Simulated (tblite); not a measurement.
# Frequency calculation, with input and output: C2H8GeO2

- system: C2H8GeO2, SMILES C[O][GeH2][O]C
- method: GFN2-xTB harmonic vibrations, gas phase (tblite 0.8.0)

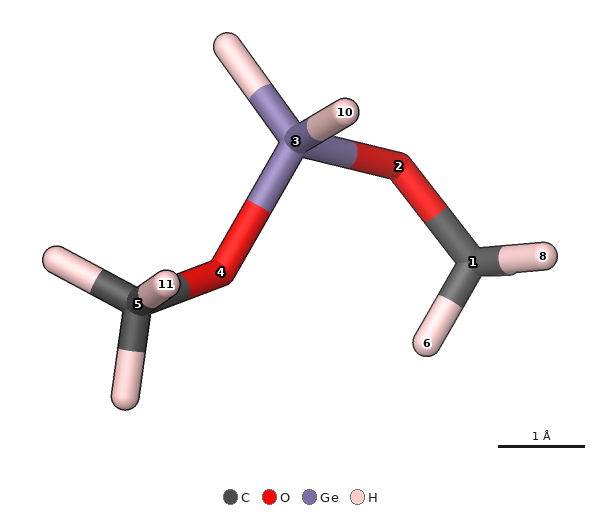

The input geometry (stick view, seen at a tilt; atoms are numbered from 1 in the order of the input). Sticks mark near contacts. Bond lengths as drawn: C–H 1.09 Å, C–O 1.41 to 1.42 Å, Ge–H 1.50 to 1.52 Å and Ge–O 1.73 to 1.76 Å.

### Input
```
{"job": {"kind": "ir", "xc": "GFN2-xTB", "basis": "xTB"}, "charge": 0, "multiplicity": 1}
C     -2.144517    -0.146383    -1.032638
O     -1.699437     0.666303     0.038326
Ge    -0.065991     1.021792     0.482172
O      0.744402    -0.538707     0.459708
C      2.125029    -0.802202     0.582638
H     -1.579872    -1.078564    -1.084017
H     -3.195673    -0.371555    -0.847137
H     -2.054912     0.378649    -1.986372
H     -0.248940     1.594334     1.854268
H      0.652355     1.943982    -0.488689
H      2.719713    -0.164115    -0.074994
H      2.462483    -0.657319     1.610703
H      2.276584    -1.845242     0.300432
```

The first line tells a small driver script what to run in tblite; the rest is the geometry in Å.

Hardware: 1 CPU thread, shared host.

Launched with:
```bash
OMP_NUM_THREADS=1 python <driver script> task.json out
```

### The program's output
```
mode    cm-1     km/mol
  1      70.9      1.99
  2      77.5      8.81
  3      93.0      0.74
  4     104.3      2.15
  5     136.2      7.40
  6     191.0      3.20
  7     295.1     19.40
  8     476.5    119.17
  9     501.3    121.72
 10     519.0    115.30
 11     582.2      9.75
 12     688.8    214.60
 13     788.3    169.95
 14    1050.1    199.46
 15    1067.8     92.43
 16    1128.4      0.37
 17    1133.7      1.69
 18    1138.3      5.81
 19    1142.5      5.06
 20    1406.3      0.25
 21    1414.0      0.77
 22    1477.9      3.75
 23    1479.6      2.83
 24    1480.1      4.70
 25    1485.7      2.79
 26    1825.3    358.07
 27    1988.0    362.13
 28    2943.0     35.80
 29    2945.9     50.01
 30    2958.3     37.87
 31    2963.9     28.47
 32    2979.6     30.83
 33    2979.8     33.33
ZPE 248.300  H(298)-E 273.815  G(298)-E 160.513 kJ/mol  S 380.02 J/(mol K)
```

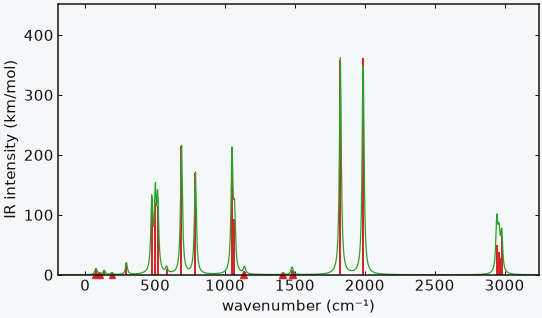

Harmonic infrared spectrum, unscaled: sticks (degenerate modes added up, dark ones marked on the axis) with a Lorentzian envelope of 16 cm⁻¹ full width, scaled to the tallest stick. 33 modes from 71 to 2980 cm⁻¹, none imaginary. The strongest line is at 1988 cm⁻¹ (362 km/mol).

### Key numbers

- outcome: converged
- total energy: −501.7055 eV
- zero-point energy: 59.3450 kcal/mol
- peak memory: 0.19 GiB

The GFN2-xTB harmonic vibrations run behind this (13 atoms in its input) took 0.33 s (wall time) on one thread of Arm Neoverse V1. The machine was shared with other jobs.
